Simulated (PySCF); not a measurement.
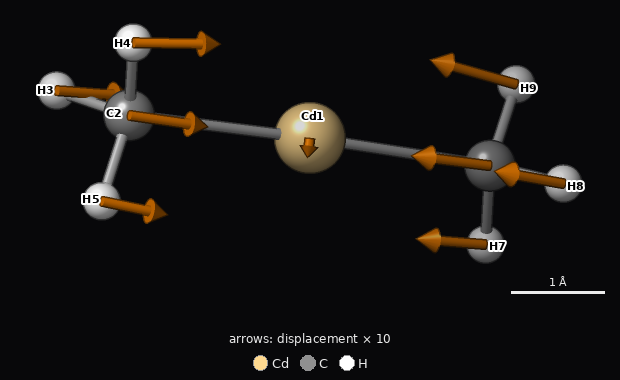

This is a relaxation of C2H6Cd. The starting structure is drawn; orange arrows show the displacements, 10 times their true length. The two geometries are superimposed by the best rigid fit.

The picture is a ball-and-stick view, seen at a tilt.

The start comes from GFN2-xTB.

Level of theory: PBE0-D3(BJ)/def2-SVP geometry optimisation, gas phase (PySCF). 

### What happened in the run?

An H atom moves most after the best rigid fit: 0.11 Å. Largest moves by element: H 0.11 Å, C 0.10 Å, Cd 0.02 Å. Near-neighbour distances that change, for instance: C–Cd 2.212 → 2.115 Å, C–H 1.090 → 1.101 Å. The energy falls by 11.1 kJ/mol in 4 geometry steps. The largest force component goes from 1.1 to 0.0072 eV/Å. The run took about 14 core-seconds on a shared host.
